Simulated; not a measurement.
# WF2: magnetic order and moments

The task, for WF2: find which magnetic order is lowest.

Program: an electronic-structure code. Level of theory: DFT PBEsol, scalar-relativistic, plane waves, PAW for the base; runs at other levels say so in their headings and inputs. These are calculated values, not measurements.

5 further runs of the same task are left out: 1 for a known fault of the program, 2 that didn't finish, 2 set aside as unsound or not needed.

### Step 1. The structure to begin with

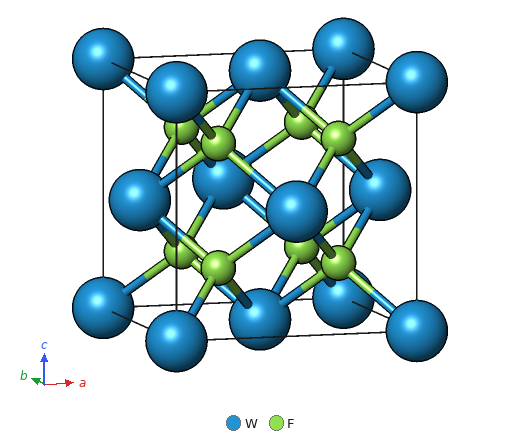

The starting structure, seen slightly off an axis (tungsten blue, fluorine green). Atoms on the faces are drawn again on the opposite ones. The cell drawn here is the conventional one.

Coordinates:

```
W F
1.0
     0.00000    2.57565    2.57565
     2.57565    0.00000    2.57565
     2.57565    2.57565    0.00000
W F
1 2
Direct
  0.00000 0.00000 0.00000
  0.25000 0.25000 0.25000
  0.75000 0.75000 0.75000
```

This cell was relaxed beforehand with the same method: volume 11.39 Å³/atom, gap on the mesh none (metal).

The structure is invented: a known structure type filled with these elements, not a reported compound.

### Step 2. Magnetic start: large parallel starting moments

input.yaml

```yaml
crystal:
  lattice:
    - [0.0, 2.575648582, 2.575648582]
    - [2.575648582, 0.0, 2.575648582]
    - [2.575648582, 2.575648582, 0.0]
  atoms:
    - { symbol: W, position: [0.0, 0.0, 0.0], spin: 2.5 }
    - { symbol: F, position: [0.25, 0.25, 0.25] }
    - { symbol: F, position: [0.75, 0.75, 0.75] }
basis:
  ecutwfc: 420
kpoints:
  mp_grid: { grid: [14, 14, 14] }
hamiltonian:
  xc: pbesol
scf:
  occupations: { method: gaussian, width: 0.1 }
  lower_state_search: "off"
output:
  forces: true
  stress: true
  eigenvalues: true
  populations: true
magnetization:
  spin_polarized: true
```

Command:

```sh
$ dft run input.yaml --threads 1 --pin off --max-ram 2560MiB --backend cpu --events-out ev --progress --plain --runs-dir out
```

What it wrote (excerpt; [...] marks lines left out):

```text
Warning: RAYON_NUM_THREADS=1 ignored (pool sized by the plan → 1); use --threads N
[...]
Pseudopotentials: kind: paw
Pseudopotential: W, paw, valence charge 14, recommended cutoff 420 eV (normal), W.paw
Pseudopotential: F, paw, valence charge 7, recommended cutoff 420 eV (normal), F.paw
Functional definition: PBEsol
[...]
Crystal: 3 atoms, lattice volume = 34.174 Å³
Basis set: ecut = 420 eV, 645 PW (Γ), exchange–correlation on 50×50×50 points (8 copies of the dense FFT grid, shifted against one another)
Bands: 20, of which v1, the nominal top of the filled ones, is band 14 counted from 1 (13 counted from 0)
Symmetry: 48 space group operations
Space group: Fm-3m (ITA 225), of the structure as read, at distance tolerance 3.2e-5 Å
Magnetic group: BNS 225.116 (UNI 1618), of the structure as read, at distance tolerance 3.2e-5 Å
k-points: 104 of 2744
[...]
Starting moments: Σ|m| = 2.5 μB on 1 of 3 sites
[...]
SCF iter   1: F=—  HF=-11855.078512 eV  |F-HF|=—  |Δ(HF+E_count)|=         —  Δρ=1.30e-1 (↑9.26e-2 ↓1.30e-1)  dr2=1.19e1  dr2_m=1.07e0  M=1.125 μB ∫|m|=1.256 μB  β_m=0.30  ethr=3.10e-3  ⟨swp⟩=5.2  Hψ=20267  notcnv=0
[...]
spin=Collinear: Kerker preconditioning applied to the charge; magnetization (m = ρ↑ − ρ↓) channel mixes plain (no charge-response kernel on spin).
[...]
spin-set hold released at iteration 8 (site moments contracting): the magnetisation degrees of freedom join the quasi-Newton model from the next iteration; the mixer history was flushed
[...]
WARN: the starting moments were not kept: the SCF closed with an absolute magnetisation of 3.4e-6 μB, where they sum to 2.5 μB in size (1 site). That is at most 0.1 of that sum. Measured as dr2_m measures the in/out step, that magnetisation stands 3.1e-12 eV from none, at or under the [...]
SCF converged after 20 iterations
Magnetization: 0.0000 μB (14.0000 up, 14.0000 down)
Absolute magnetization: 0.0000 μB (∫|ρ↑−ρ↓|, with the PAW one-centre terms)
Spin contamination: 0.0000 ħ² per cell (⟨S²⟩ above its minimum at these occupations)
Per-site moments (μB) at R_I (Å): [(1.9793104379597606e-6, 0.9201130550837635), (-3.234752291765452e-8, 0.9201130550837638), (-3.2347522864139366e-8, 0.9201130550837635)]
Free energy (F): -11852.678431 eV
[...]
E sigma→0 (E₀):  -11852.673418 eV
Entropy (-TS):   -0.010027 eV (-3.342 meV/atom)
Fermi energy:    15.268911 eV
[...]
--- Forces (eV/Å), atoms counted from 1 ---
  atom   1  W     -0.00000000     0.00000000    -0.00000000
  atom   2  F      0.00000000     0.00000000    -0.00000000
  atom   3  F      0.00000000     0.00000000     0.00000000
[...]
--- Stress (GPa, compression-positive) ---
        0.031890      -0.000000       0.000000
       -0.000000       0.031890       0.000000
       -0.000000      -0.000000       0.031890
  P = ⅓ Tr σ = 0.0319 GPa (0.319 kbar)
--- Band table (eV; the first three rows and the last of 208) ---
  k-point 0 ↑: bands = ["-59.8223", "-24.0863", "-24.0863", "-24.0863", "-13.2544", "-11.8366", "4.0935", "4.0935", "4.0935", "6.9641", "6.9641", "6.9641", "13.8242", "14.3034", "14.3034", "17.8107", "17.8107", "17.8107", "24.8371", "24.8371"]
[...]
--- Löwdin populations: 3 sites ---
  site symbol       q [e]    m [muB]
     0      W     13.1952     0.0000
     1      F      7.3631    -0.0000
     2      F      7.3631    -0.0000
  spilling = 0.002805 (of n_electrons = 28.000000)
```

It took 29 s on 1 thread of Intel Xeon at 2.50GHz (Skylake/Cascade Lake), shared host; peak memory 0.41 GiB.

This run gives -3950.8911 eV/atom at zero smearing, pressure 0.03 GPa and no gap on the mesh. The moments have vanished. The log warns that the starting moments were lost.

### Step 3. Start: antiferromagnetic, doubled cell, propagation vector (0, 0, 1/2)

input.yaml

```yaml
crystal:
  lattice:
    - [0.0, 2.575648582, 2.575648582]
    - [2.575648582, 0.0, 2.575648582]
    - [5.151297164, 5.151297164, 0.0]
  atoms:
    - { symbol: W, position: [1.0, 0.0, 1.0], spin: 1.0 }
    - { symbol: F, position: [0.25, 0.25, 0.125] }
    - { symbol: F, position: [0.75, 0.75, 0.375] }
    - { symbol: W, position: [1.0, 0.0, 0.5], spin: -1.0 }
    - { symbol: F, position: [0.25, 0.25, 0.625] }
    - { symbol: F, position: [0.75, 0.75, 0.875] }
basis:
  ecutwfc: 420
kpoints:
  mp_grid: { grid: [14, 14, 7] }
hamiltonian:
  xc: pbesol
scf:
  occupations: { method: gaussian, width: 0.1 }
  lower_state_search: "off"
output:
  forces: true
  stress: true
  eigenvalues: true
  populations: true
magnetization:
  spin_polarized: true
```

Command:

```sh
$ dft run input.yaml --threads 1 --pin off --max-ram 2560MiB --backend cpu --events-out ev --progress --plain --runs-dir out
```

What it wrote (excerpt; [...] marks lines left out):

```text
Warning: RAYON_NUM_THREADS=1 ignored (pool sized by the plan → 1); use --threads N
[...]
[... 4 set-up lines as earlier in the session ...]
[...]
Crystal: 6 atoms, lattice volume = 68.347 Å³
Basis set: ecut = 420 eV, 1297 PW (Γ), exchange–correlation on 50×50×100 points (8 copies of the dense FFT grid, shifted against one another)
Bands: 35, of which v1, the nominal top of the filled ones, is band 28 counted from 1 (27 counted from 0)
Symmetry: 12 space group operations
Space group: R-3m (ITA 166), of the structure as read, at distance tolerance 4.1e-5 Å
Magnetic group: BNS 166.102 (UNI 1332), of the structure as read, at distance tolerance 4.1e-5 Å
k-points: 144 of 1372
[...]
Starting moments: Σ|m| = 2 μB on 2 of 6 sites
Starting magnetic order: antiferromagnet; a translation exchanges its spin sublattices: spin-degenerate at every k-point
[...]
WARN: the starting moments were not kept: the SCF closed with an absolute magnetisation of 1.3e-5 μB, where they sum to 2 μB in size (2 sites). That is at most 0.1 of that sum. Measured as dr2_m measures the in/out step, that magnetisation stands 2.2e-11 eV from none, at or under the [...]
Free energy (F): -23705.356863 eV
[...]
E sigma→0 (E₀):  -23705.346836 eV
Entropy (-TS):   -0.020054 eV (-3.342 meV/atom)
Fermi energy:    15.268911 eV
[...]
--- Forces (eV/Å), atoms counted from 1 ---
  atom   1  W      0.00000000    -0.00000000     0.00000000
  atom   2  F      0.00000011     0.00000011    -0.00000011
  atom   3  F     -0.00000011    -0.00000011     0.00000011
  atom   4  W     -0.00000000     0.00000000     0.00000000
  atom   5  F      0.00000011     0.00000011    -0.00000011
  atom   6  F     -0.00000011    -0.00000011     0.00000011
[...]
--- Stress (GPa, compression-positive) ---
        0.031893       0.000002      -0.000002
        0.000002       0.031893      -0.000002
       -0.000002      -0.000002       0.031893
  P = ⅓ Tr σ = 0.0319 GPa (0.319 kbar)
--- Band table (eV; the first three rows and the last of 288) ---
[...]
--- Löwdin populations: 6 sites ---
  site symbol       q [e]    m [muB]
     0      W     13.1952     0.0000
     1      F      7.3631     0.0000
     2      F      7.3631    -0.0000
     3      W     13.1952    -0.0000
     4      F      7.3631    -0.0000
     5      F      7.3631     0.0000
  spilling = 0.002805 (of n_electrons = 56.000000)
```

It took 61 s on 1 thread of Intel Xeon at 2.50GHz (Skylake/Cascade Lake), shared host; peak memory 0.64 GiB.

Result: -3950.8911 eV/atom at zero smearing, pressure 0.03 GPa and no gap on the mesh. The moments have vanished. The log warns that the starting moments were lost.

### Step 4. The magnetic starts in order of energy

All runs keep the base geometry. A propagation vector, in units of the reciprocal vectors, doubles the cell. Energies are extrapolated to zero smearing. The moments by site are integrated in spheres around the atoms, sized by the neighbour distance.

```
                                                          start                    ends  energy above the lowest (meV/atom)  site moments (μB)  gap on the mesh (eV)  pressure (GPa)  CPU time
                                                        no spin  non-magnetic (imposed)                                0.00               none                 metal             0.0      19 s
                                large parallel starting moments            non-magnetic                                0.00     none over 0.05                 metal             0.0      28 s
antiferromagnetic, doubled cell, propagation vector (0, 0, 1/2)            non-magnetic                                0.00     none over 0.05                 metal             0.0      58 s
```

### Step 5. Start: no spin polarisation, with U = 4 eV

input.yaml

```yaml
crystal:
  lattice:
    - [0.0, 2.575648582, 2.575648582]
    - [2.575648582, 0.0, 2.575648582]
    - [2.575648582, 2.575648582, 0.0]
  atoms:
    - { symbol: W, position: [0.0, 0.0, 0.0] }
    - { symbol: F, position: [0.25, 0.25, 0.25] }
    - { symbol: F, position: [0.75, 0.75, 0.75] }
basis:
  ecutwfc: 420
kpoints:
  mp_grid: { grid: [14, 14, 14] }
hamiltonian:
  xc: pbesol
  hubbard: { sites: [{ species: W, l: d, u_eff: 4.0 }] }
scf:
  occupations: { method: gaussian, width: 0.05 }
output:
  forces: true
  stress: true
  eigenvalues: true
```

Command:

```sh
$ dft run input.yaml --threads 1 --pin off --max-ram 2560MiB --backend cpu --events-out ev --progress --plain --runs-dir out
```

What it wrote (excerpt; [...] marks lines left out):

```text
Warning: RAYON_NUM_THREADS=1 ignored (pool sized by the plan → 1); use --threads N
W: projections on atomic orbitals take those of the free atom [Kr 4d10 4f14] 5s2 5p6 5d4 6s2, of charge +0.00 (hamiltonian.pseudopotentials.projection_atoms); the dataset's partial waves leave at most 6.5e-5 of an orbital's norm unspanned inside its sphere
F: projections on atomic orbitals take those of the free atom [He] 2s2 2p5, of charge +0.00 (hamiltonian.pseudopotentials.projection_atoms); the dataset's partial waves leave at most 1.6e-8 of an orbital's norm unspanned inside its sphere
[...]
[... 4 set-up lines as earlier in the session ...]
[...]
Crystal: 3 atoms, lattice volume = 34.174 Å³
[...]
SCF iter   9: F=-11851.045640 eV  HF=-11851.045640 eV  |F-HF|=9.28e-11  |Δ(HF+E_count)|=   1.71e-8  Δρ=1.44e-6  dr2=6.67e-10  ethr=2.38e-10  ⟨swp⟩=2.6  Hψ=6508  notcnv=0
[...]
SCF converged after 9 iterations
Free energy (F): -11851.045640 eV
[...]
E sigma→0 (E₀):  -11851.045640 eV
Fermi energy:    13.730354 eV
[...]
--- Forces (eV/Å), atoms counted from 1 ---
  atom   1  W     -0.00000000     0.00000000     0.00000000
  atom   2  F     -0.00000000     0.00000000     0.00000000
  atom   3  F     -0.00000000     0.00000000    -0.00000000
[...]
--- Stress (GPa, compression-positive) ---
        5.090246      -0.000000       0.000000
       -0.000000       5.090246       0.000000
       -0.000000      -0.000000       5.090246
  P = ⅓ Tr σ = 5.0902 GPa (50.902 kbar)
--- Band table (eV; the first three rows and the last of 104) ---
  k-point 0: bands = ["-59.7377", "-24.0101", "-24.0101", "-24.0101", "-13.0128", "-11.5701", "4.6170", "4.6170", "4.6170", "7.2220", "7.2220", "7.2220", "12.3956", "12.3956", "13.9129", "19.0864", "19.0864", "19.0864"]
[...]
Occupation matrices written to <dir>
```

It took 16 s on 1 thread of Intel Xeon at 2.50GHz (Skylake/Cascade Lake), shared host; peak memory 0.4 GiB.

This run gives -3950.3485 eV/atom at zero smearing, pressure 5.09 GPa and a gap of 0.37 eV on the mesh.

These runs hit the time limit and are left out: large parallel starting moments.

### Step 6. Start: large parallel starting moments, with U = 6 eV

Changes to input.yaml since step 5:

```diff
@@ -6,3 +6,3 @@
   atoms:
-    - { symbol: W, position: [0.0, 0.0, 0.0] }
+    - { symbol: W, position: [0.0, 0.0, 0.0], spin: 2.5 }
     - { symbol: F, position: [0.25, 0.25, 0.25] }
@@ -15,3 +15,3 @@
   xc: pbesol
-  hubbard: { sites: [{ species: W, l: d, u_eff: 4.0 }] }
+  hubbard: { sites: [{ species: W, l: d, u_eff: 6.0 }] }
 scf:
@@ -22 +22,8 @@
   eigenvalues: true
+  populations: true
+  write_density: true
+  write_potential: true
+  elf: true
+  volumetric_format: npy
+magnetization:
+  spin_polarized: true
```

Command:

```sh
$ dft run input.yaml --threads 1 --pin off --max-ram 2560MiB --backend cpu --events-out ev --progress --plain --runs-dir out
```

What it wrote:

```text
Warning: RAYON_NUM_THREADS=1 ignored (pool sized by the plan → 1); use --threads N
W: projections on atomic orbitals take those of the free atom [Kr 4d10 4f14] 5s2 5p6 5d4 6s2, of charge +0.00 (hamiltonian.pseudopotentials.projection_atoms); the dataset's partial waves leave at most 6.5e-5 of an orbital's norm unspanned inside its sphere
F: projections on atomic orbitals take those of the free atom [He] 2s2 2p5, of charge +0.00 (hamiltonian.pseudopotentials.projection_atoms); the dataset's partial waves leave at most 1.6e-8 of an orbital's norm unspanned inside its sphere
Engine: dft, x86_64-unknown-linux-gnu
[... 4 set-up lines as earlier in the session ...]
  exchange = pbesol_x
  correlation = pbesol_c
Crystal: 3 atoms, lattice volume = 34.174 Å³
Basis set: ecut = 420 eV, 645 PW (Γ), exchange–correlation on 50×50×50 points (8 copies of the dense FFT grid, shifted against one another)
Bands: 20, of which v1, the nominal top of the filled ones, is band 14 counted from 1 (13 counted from 0)
[... 2 set-up lines as earlier in the session ...]
Magnetic group: BNS 225.116 (UNI 1618), of the structure as read, at distance tolerance 3.2e-5 Å
k-points: 104 of 2744
Non-local potential: W, projectors of the file, l = 0: 3, l = 1: 2, l = 2: 2, l = 3: 1
Non-local potential: F, projectors of the file, l = 0: 2, l = 1: 2, l = 2: 1
PAW form: soft (Blöchl's): semilocal exchange-correlation on the pseudo side does not see the compensation charge
PAW frozen core: W, regenerated for the run's functional, and the local potential with it (the file was generated under x = pbe(κ = 0.804, μ = 0.2195149727645171), c = pbe(β = 0.06672455060314922))
PAW frozen core: F, regenerated for the run's functional, and the local potential with it (the file was generated under x = pbe(κ = 0.804, μ = 0.2195149727645171), c = pbe(β = 0.06672455060314922))
PAW one-centre angular grid: W, 590 points (default); XC on 64 Gauss nodes
PAW one-centre angular grid: F, 110 points (default); XC on 64 Gauss nodes
Initial density: superposition of atomic densities (chi_scale 0.1, normalization cell, long waves kept (reshape's long-wave potential 0.00 eV rms))
Starting moments: Σ|m| = 2.5 μB on 1 of 3 sites
Initial wavefunctions: pseudopotential atomic-orbital guess
Functional: x = pbesol(κ = 0.804, μ = 0.12345679012345678), c = pbesol(β = 0.046)
SCF iter   1: F=—  HF=-11849.275711 eV  |F-HF|=—  |Δ(HF+E_count)|=         —  Δρ=9.09e-2 (↑9.09e-2 ↓8.25e-2)  dr2=7.52e0  dr2_m=7.48e-1  M=3.989 μB ∫|m|=3.989 μB  β_m=1.00  ethr=3.10e-3  ⟨swp⟩=6.0  Hψ=19242  notcnv=0
preconditioner: auto → Kerker (q_TF=auto, 2.639 Å⁻¹)  [metal: Δε(μ)=0.012 eV  Ē_g=14.663 eV  σ=0.050 eV  W_gap=0.13  n_scr=14 (ndim 8)  ℏωp=28.4 eV  f_vac=0.002  D(μ)=1.46/eV (n_scr^D=14)]
spin=Collinear: Kerker preconditioning applied to the charge; magnetization (m = ρ↑ − ρ↓) channel mixes plain (no charge-response kernel on spin).
SCF iter   2: F=—  HF=-11849.089760 eV  |F-HF|=—  |Δ(HF+E_count)|=   1.86e-1  Δρ=4.10e-2 (↑4.10e-2 ↓3.06e-2)  dr2=2.38e0  dr2_m=3.11e-2  M=4.000 μB ∫|m|=4.008 μB  β_m=1.00  ethr=3.10e-3  ⟨swp⟩=2.6  Hψ=9297  notcnv=0  defer=206
SCF iter   3: F=—  HF=-11848.698450 eV  |F-HF|=—  |Δ(HF+E_count)|=   3.91e-1  Δρ=1.76e-2 (↑1.69e-2 ↓1.76e-2)  dr2=4.55e-1  dr2_m=4.82e-3  M=3.999 μB ∫|m|=4.010 μB  β_m=1.00  ethr=3.10e-3  ⟨swp⟩=2.7  Hψ=7378  notcnv=0  defer=206
SCF iter   4: F=—  HF=-11848.665516 eV  |F-HF|=—  |Δ(HF+E_count)|=   3.29e-2  Δρ=9.30e-3 (↑9.30e-3 ↓5.57e-3)  dr2=3.62e-2  dr2_m=6.06e-3  M=3.980 μB ∫|m|=3.993 μB  β_m=0.30  ethr=1.63e-3  ⟨swp⟩=3.3  Hψ=9135  notcnv=0  defer=192
SCF iter   5: F=—  HF=-11848.722949 eV  |F-HF|=—  |Δ(HF+E_count)|=   5.74e-2  Δρ=4.96e-3 (↑4.96e-3 ↓3.21e-3)  dr2=1.00e-2  dr2_m=2.19e-3  M=3.983 μB ∫|m|=3.998 μB  β_m=1.00  ethr=1.29e-4  ⟨swp⟩=2.6  Hψ=7111  notcnv=0  defer=192
SCF iter   6: F=—  HF=-11848.758071 eV  |F-HF|=—  |Δ(HF+E_count)|=   3.51e-2  Δρ=2.22e-3 (↑2.22e-3 ↓1.53e-3)  dr2=2.38e-3  dr2_m=7.08e-5  M=3.988 μB ∫|m|=4.006 μB  β_m=1.00  ethr=3.59e-5  ⟨swp⟩=2.0  Hψ=8771  notcnv=0  defer=191
SCF iter   7: F=—  HF=-11848.771785 eV  |F-HF|=—  |Δ(HF+E_count)|=   1.37e-2  Δρ=8.14e-4 (↑7.85e-4 ↓8.14e-4)  dr2=6.76e-4  dr2_m=1.24e-5  M=3.988 μB ∫|m|=4.007 μB  β_m=0.30  ethr=8.49e-6  ⟨swp⟩=2.0  Hψ=6620  notcnv=0  defer=191
SCF iter   8: F=—  HF=-11848.778744 eV  |F-HF|=—  |Δ(HF+E_count)|=   6.96e-3  Δρ=3.63e-4 (↑2.15e-4 ↓3.63e-4)  dr2=4.80e-5  dr2_m=1.59e-5  M=3.989 μB ∫|m|=4.008 μB  β_m=1.00  ethr=2.42e-6  ⟨swp⟩=2.0  Hψ=6467  notcnv=0  defer=191
SCF iter   9: F=—  HF=-11848.782179 eV  |F-HF|=—  |Δ(HF+E_count)|=   3.44e-3  Δρ=1.97e-4 (↑1.79e-4 ↓1.97e-4)  dr2=1.23e-5  dr2_m=3.44e-6  M=3.989 μB ∫|m|=4.009 μB  β_m=0.30  ethr=1.71e-7  ⟨swp⟩=2.2  Hψ=6056  notcnv=0  defer=191
Mixer restart at iter 9: flushing history
spin-set hold released at iteration 9 (settled: charge residual and site-moment steps within their bounds): the magnetisation degrees of freedom join the quasi-Newton model from the next iteration; the mixer history was flushed
[... 5 lines left out ...]
SCF 1 converged in 14 iterations: F = -11848.785533 eV  dr2 = 1.71e-8
Symmetry: 16 space group operations
k-points: 244 of 2744
Initial density: read from a saved state, or passed on in memory by an earlier SCF of this step, an earlier step, the calling program or the single point that the run made first
Starting moments: Σ|m| = 2.5 μB on 1 of 3 sites; this step starts from the density that it was given
Initial wavefunctions: those read from a saved state, or passed on in memory by an earlier step or the calling program
[... 2 lines left out ...]
preconditioner: auto → Kerker (q_TF=auto, 2.639 Å⁻¹)  [metal: Δε(μ)=0.023 eV  Ē_g=16.926 eV  σ=0.050 eV  W_gap=0.26  n_scr=14 (ndim 8)  ℏωp=28.4 eV  f_vac=0.024  D(μ)=1.44/eV (n_scr^D=14)]
spin=Collinear: Kerker preconditioning applied to the charge; magnetization (m = ρ↑ − ρ↓) channel mixes plain (no charge-response kernel on spin).
[... 3 lines left out ...]
SCF iter   5: F=-11849.245069 eV  HF=-11849.245069 eV  |F-HF|=5.24e-9  |Δ(HF+E_count)|=   1.82e-8  Δρ=3.66e-6 (↑3.66e-6 ↓2.22e-6)  dr2=6.10e-9  dr2_m=5.52e-10  M=3.989 μB ∫|m|=3.989 μB  ethr=3.57e-10  ⟨swp⟩=1.0  Hψ=26552  notcnv=0
SCF iter   6: F=-11849.245069 eV  HF=-11849.245069 eV  |F-HF|=5.15e-9  |Δ(HF+E_count)|=  5.28e-11  Δρ=3.63e-6 (↑3.63e-6 ↓2.22e-6)  dr2=6.01e-9  dr2_m=5.56e-10  M=3.989 μB ∫|m|=3.989 μB  ethr=2.18e-11  ⟨swp⟩=1.0  Hψ=31354  notcnv=0
SCF 2 converged in 6 iterations: F = -11849.245069 eV  dr2 = 6.01e-9
iter 1 solved again at ethr=2.15e-11 eV; its pass at ethr=3.10e-3 eV (dr2=6.01e-9 eV) is discarded
SCF iter   1: F=—  HF=-11849.245069 eV  |F-HF|=—  |Δ(HF+E_count)|=         —  Δρ=3.62e-6 (↑3.62e-6 ↓2.22e-6)  dr2=6.00e-9  dr2_m=5.56e-10  M=3.989 μB ∫|m|=3.989 μB  β_m=0.30  ethr=2.15e-11  ⟨swp⟩=1.3  Hψ=41682  notcnv=0
preconditioner: auto → Kerker (q_TF=auto, 2.639 Å⁻¹)  [metal: Δε(μ)=0.012 eV  Ē_g=16.979 eV  σ=0.050 eV  W_gap=0.14  n_scr=14 (ndim 8)  ℏωp=28.4 eV  f_vac=0.030  D(μ)=0.37/eV (n_scr^D=0)]
spin=Collinear: Kerker preconditioning applied to the charge; magnetization (m = ρ↑ − ρ↓) channel mixes plain (no charge-response kernel on spin).
SCF iter   2: F=-11849.245069 eV  HF=-11849.245069 eV  |F-HF|=1.46e-9  |Δ(HF+E_count)|=   1.21e-9  Δρ=2.10e-6 (↑2.10e-6 ↓1.04e-6)  dr2=1.86e-9  dr2_m=2.48e-10  M=3.989 μB ∫|m|=3.989 μB  ethr=2.14e-11  ⟨swp⟩=7.0  Hψ=44973  notcnv=0
SCF 3 converged in 2 iterations: F = -11849.245069 eV  dr2 = 1.86e-9
Symmetry: 4 space group operations
k-points: 744 of 2744
iter 1 solved again at ethr=6.64e-12 eV; its pass at ethr=3.57e-6 eV (dr2=1.86e-9 eV) is discarded
SCF iter   1: F=—  HF=-11849.245069 eV  |F-HF|=—  |Δ(HF+E_count)|=         —  Δρ=2.10e-6 (↑2.10e-6 ↓1.04e-6)  dr2=1.86e-9  dr2_m=2.48e-10  M=3.989 μB ∫|m|=3.989 μB  ethr=6.64e-12  ⟨swp⟩=1.0  Hψ=162081  notcnv=0
spin=Collinear: Kerker preconditioning applied to the charge; magnetization (m = ρ↑ − ρ↓) channel mixes plain (no charge-response kernel on spin).
SCF iter   2: F=-11849.245069 eV  HF=-11849.245069 eV  |F-HF|=4.49e-9  |Δ(HF+E_count)|=   1.09e-9  Δρ=2.39e-6 (↑2.39e-6 ↓1.94e-6)  dr2=4.84e-9  dr2_m=6.76e-11  M=3.989 μB ∫|m|=3.989 μB  ethr=6.64e-12  ⟨swp⟩=1.0  Hψ=135375  notcnv=0
SCF 4 converged in 2 iterations: F = -11849.245069 eV  dr2 = 4.84e-9
Symmetry: 8 space group operations
k-points: 428 of 2744
iter 1 solved again at ethr=6.64e-12 eV; its pass at ethr=3.57e-6 eV (dr2=1.86e-9 eV) is discarded
SCF iter   1: F=—  HF=-11849.245069 eV  |F-HF|=—  |Δ(HF+E_count)|=         —  Δρ=2.10e-6 (↑2.10e-6 ↓1.04e-6)  dr2=1.86e-9  dr2_m=2.48e-10  M=3.989 μB ∫|m|=3.989 μB  ethr=6.64e-12  ⟨swp⟩=1.0  Hψ=93260  notcnv=0
spin=Collinear: Kerker preconditioning applied to the charge; magnetization (m = ρ↑ − ρ↓) channel mixes plain (no charge-response kernel on spin).
```

Run time: 5.3 min. Hardware: 1 thread of Intel Xeon at 2.50GHz (Skylake/Cascade Lake), shared host.

It was stopped at the time limit.

(Continued in part 2 of 2.)
